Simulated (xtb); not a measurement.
**H3PSeO2 (SMILES OP(O)[SeH]): GFN2-xTB**

Aim: the adiabatic singlet–triplet gap of H3PSeO2 at GFN2-xTB, from 2 runs. 

Program for the calculation: xtb 6.7.1.

1 further run of the same task is left out (set aside as unsound or not needed).

### Step 1. Starting point

H3PSeO2: 7 atoms, total charge 0, spin state singlet. As SMILES, `OP(O)[SeH]`. Geometry: a rough force-field guess. This is one conformer, not always the lowest. The run starts from this shape.

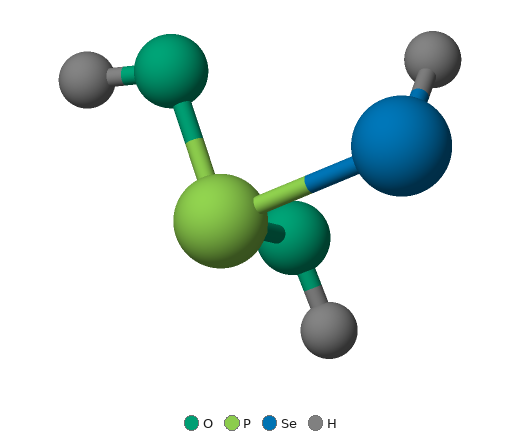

The structure, seen from a chosen angle (oxygen teal, phosphorus green, selenium blue, hydrogen grey).

### Step 2. A structure relaxation at GFN2-xTB

File struc.sdf:

```

     RDKit          3D

  7  6  0  0  0  0  0  0  0  0999 V2000
   -0.8581    0.9538    0.1031 O   0  0  0  0  0  0  0  0  0  0  0  0
   -0.5388   -0.6640    0.4380 P   0  0  0  0  0  0  0  0  0  0  0  0
    1.0176   -0.3030    1.0352 O   0  0  0  0  0  0  0  0  0  0  0  0
    0.2823   -1.0980   -1.6838 Se  0  0  0  0  0  2  0  0  0  0  0  0
   -1.8386    0.9741   -0.2548 H   0  0  0  0  0  0  0  0  0  0  0  0
    0.9107   -0.1041    2.0106 H   0  0  0  0  0  0  0  0  0  0  0  0
    1.0860    0.1731   -1.6939 H   0  0  0  0  0  0  0  0  0  0  0  0
  2  1  1  0
  3  2  1  0
  4  2  1  0
  5  1  1  0
  6  3  1  0
  7  4  1  0
M  END
$$$$
```

Command:

```console
xtb struc.sdf --opt --chrg 0 --gfn 2 --json > run.log
```

The program printed:

```text
* xtb version 6.7.1
[...]
          :  # basis functions                  31          :
[...]
          :  # electrons                        26          :
[...]
          :  Hamiltonian                  GFN2-xTB          :
[...]
          :  net charge                          0          :
          :  unpaired electrons                  0          :
[...]
   *** convergence criteria satisfied after 12 iterations ***
[...]
   *** GEOMETRY OPTIMIZATION CONVERGED AFTER 12 ITERATIONS ***
[...]
   *** convergence criteria satisfied after 3 iterations ***
[...]
         ::                     SUMMARY                     ::
         :::::::::::::::::::::::::::::::::::::::::::::::::::::
         :: total energy             -15.434397655811 Eh    ::
         :: gradient norm              0.000255282384 Eh/a0 ::
         :: HOMO-LUMO gap              4.052472942035 eV    ::
         ::.................................................::
         :: SCC energy               -15.493142030821 Eh    ::
         :: -> isotropic ES            0.047650464601 Eh    ::
         :: -> anisotropic ES         -0.000661356930 Eh    ::
         :: -> anisotropic XC          0.002947340312 Eh    ::
         :: -> dispersion             -0.004361317605 Eh    ::
         :: repulsion energy           0.058744375009 Eh    ::
         :: add. restraining           0.000000000000 Eh    ::
         :: total charge               0.000000000000 e     ::
         :::::::::::::::::::::::::::::::::::::::::::::::::::::
[...]
        13        2.0000           -0.3779663             -10.2850 (HOMO)
        14                         -0.2290407              -6.2325 (LUMO)
[...]
     #   Z          covCN         q      C6AA      α(0)
     1   8 O        1.613    -0.386    20.601     6.126
     2  15 P        2.618     0.184   154.314    22.454
     3   8 O        1.615    -0.359    20.099     6.051
     4  34 Se       1.847    -0.239   243.859    27.211
     5   1 H        0.842     0.315     0.671     1.284
     6   1 H        0.853     0.322     0.651     1.264
     7   1 H        0.925     0.163     1.306     1.787
[...]
     #   Z sym  total        # sym  WBO       # sym  WBO       # sym  WBO
 ---------------------------------------------------------------------------
     1   8 O    2.270 --     2 P    1.307     5 H    0.876
     2  15 P    3.904 --     3 O    1.357     1 O    1.307     4 Se   1.183
     3   8 O    2.287 --     2 P    1.357     6 H    0.862
     4  34 Se   2.217 --     2 P    1.183     7 H    0.942
     5   1 H    0.900 --     1 O    0.876
     6   1 H    0.896 --     3 O    0.862
     7   1 H    0.973 --     4 Se   0.942
 ---------------------------------------------------------------------------
[...]
molecular dipole:
                 x           y           z       tot (Debye)
 q only:       -0.416       0.344       0.680
   full:       -0.473       0.652       1.018       3.299
molecular quadrupole (traceless):
[...]
          | TOTAL ENERGY              -15.434397655811 Eh   |
          | GRADIENT NORM               0.000255282384 Eh/α |
          | HOMO-LUMO GAP               4.052472942035 eV   |
           -------------------------------------------------
[...]
```

Standard error:

```text
normal termination of xtb
```

It took 0.066 s on 1 thread of Intel Xeon Platinum 8559C (Emerald Rapids), shared host.

Steps, from the record of the run:

| step | energy from the first frame kept (eV) |
| --- | --- |
| 0 | 0.0000 |
| 1 | -0.2309 |
| 2 | -0.2752 |
| 3 | -0.4137 |
| 4 | -0.4258 |
| 5 | -0.4290 |
| 6 | -0.4300 |
| 7 | -0.4303 |
| 8 | -0.4307 |
| 9 | -0.4311 |
| 10 | -0.4312 |
| 11 | -0.4313 |

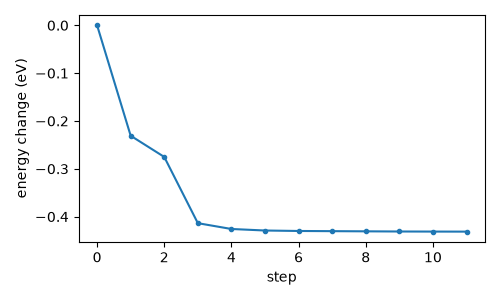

Energy along the run.

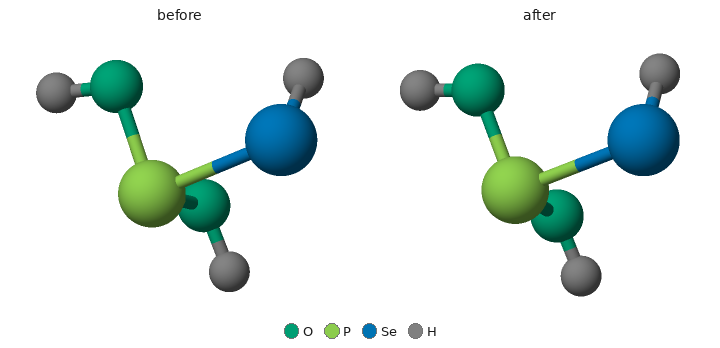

Before and after, at one scale.

After the run. Bond lengths: O1–P2 1.645 Å, P2–O3 1.618 Å, P2–Se4 2.290 Å, O1–H5 0.956 Å, O3–H6 0.958 Å, Se4–H7 1.442 Å. Angles: O1–P2–O3 97.0°, O1–P2–Se4 100.5°, O3–P2–Se4 95.6°, P2–O1–H5 113.9°, P2–O3–H6 114.0°, P2–Se4–H7 91.2°.

### Step 3. The triplet: an optimisation with harmonic vibrations at GFN2-xTB

File embedded.xyz:

```xyz
7

O     -0.915469    1.505144   -0.083915
P     -0.198335    0.180015   -0.901265
O     -0.919286   -1.342448   -0.582029
Se     2.056857    0.074941   -0.572995
H     -1.197681    1.193091    0.824046
H     -1.084907   -1.537211    0.363747
H      2.258821   -0.073532    0.952411
```

File job.py:

```python
from pathlib import Path
import subprocess as sp
from rdkit import Chem
from rdkit.Chem import AllChem

smiles = "OP(O)[SeH]"
mol = Chem.AddHs(Chem.MolFromSmiles(smiles))
params = AllChem.ETKDGv3()
params.randomSeed = 769
AllChem.EmbedMolecule(mol, params)
AllChem.MMFFOptimizeMolecule(mol)
Path("embedded.xyz").write_text(Chem.MolToXYZBlock(mol))

cmd = ["xtb", "embedded.xyz", "--gfn", "2", "--chrg", "0", "--uhf", "2", "--wbo", "--pop", "--ohess", "vtight"]
with open("xtb.out", "w") as log:
    sp.run(cmd, stdout=log, stderr=sp.DEVNULL)
print(open("xtb.out").read())
```

Command:

```console
python job.py
```

The program printed, cut to the lines that bear on the results:

```text
* xtb version 6.7.1
[...]
          :  # basis functions                  31          :
[...]
          :  # electrons                        26          :
[...]
          :  Hamiltonian                  GFN2-xTB          :
[...]
          :  net charge                          0          :
          :  unpaired electrons                  2          :
[...]
   *** convergence criteria satisfied after 23 iterations ***
[...]
   *** GEOMETRY OPTIMIZATION CONVERGED AFTER 195 ITERATIONS ***
[...]
   *** convergence criteria satisfied after 3 iterations ***
[...]
         ::                     SUMMARY                     ::
         :::::::::::::::::::::::::::::::::::::::::::::::::::::
         :: total energy             -15.342797967803 Eh    ::
         :: gradient norm              0.000073499540 Eh/a0 ::
         :: HOMO-LUMO gap              3.799070666381 eV    ::
         ::.................................................::
         :: SCC energy               -15.397545878576 Eh    ::
         :: -> isotropic ES            0.044356059907 Eh    ::
         :: -> anisotropic ES         -0.003908612369 Eh    ::
         :: -> anisotropic XC          0.002061656915 Eh    ::
         :: -> dispersion             -0.003783228632 Eh    ::
         :: repulsion energy           0.054747910773 Eh    ::
         :: add. restraining           0.000000000000 Eh    ::
         :: total charge               0.000000000000 e     ::
         :::::::::::::::::::::::::::::::::::::::::::::::::::::
[...]
        14        1.0000           -0.3115399              -8.4774 (HOMO)
        15                         -0.1719266              -4.6784 (LUMO)
[...]
molecular dipole:
                 x           y           z       tot (Debye)
 q only:       -0.826       0.215       0.158
   full:       -1.145       0.415       0.272       3.171
molecular quadrupole (traceless):
[...]
          | TOTAL ENERGY              -15.342797967803 Eh   |
          | TOTAL ENTHALPY            -15.301362826114 Eh   |
          | TOTAL FREE ENERGY         -15.344931635208 Eh   |
          | GRADIENT NORM               0.000073534460 Eh/α |
[...]
```

Wall time 0.95 s (1 thread of Intel Xeon Platinum 8559C (Emerald Rapids), shared host).

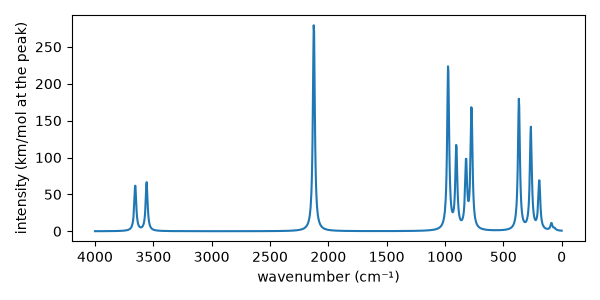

Harmonic infrared spectrum, unscaled, lines broadened by 10 cm⁻¹.

### Step 4. Outcome

Level: GFN2-xTB.

| quantity | value |
| --- | --- |
| run 1, GFN2-xTB: total energy at the end | -15.43440 Eh |
| run 1, GFN2-xTB: dipole moment | 3.30 D |
| run 1, GFN2-xTB: HOMO energy | -10.29 eV |
| run 1, GFN2-xTB: LUMO energy | -6.23 eV |
| run 1, GFN2-xTB: HOMO–LUMO gap | 4.05 eV |
| run 1, GFN2-xTB: dispersion energy | -11.45 kJ/mol |
| run 1, GFN2-xTB: mean polarisability (D4 model) | 66.2 bohr³ |
| triplet: total energy at the end | -15.34280 Eh |
| triplet: dipole moment | 3.17 D |
| triplet: HOMO energy (partly filled) | -8.48 eV |
| triplet: LUMO energy | -4.68 eV |
| triplet: dispersion energy | -9.93 kJ/mol |
| triplet: mean polarisability (D4 model) | 68.1 bohr³ |
| triplet: lowest harmonic wavenumber | 20 cm⁻¹ |
| triplet: highest harmonic wavenumber | 3655 cm⁻¹ |
| triplet: zero-point energy | 85.0 kJ/mol |
| adiabatic energy of the triplet above the singlet (no zero-point term) | 2.493 eV |

What this shows: The method runs without spin polarisation, so open shells lack the exchange term that lowers high spin: such gaps come out too high and can have the wrong sign. The adiabatic energy of the triplet above the singlet (no zero-point term) is 2.49 eV (57 kcal/mol). The second species lost a bond as it relaxed, so this leads to another structure. The optimisation (run 1, GFN2-xTB) took 12 steps and changed the energy by -0.431 eV. All 15 modes (triplet) are real, though the softest (20 cm⁻¹) is within numerical noise.
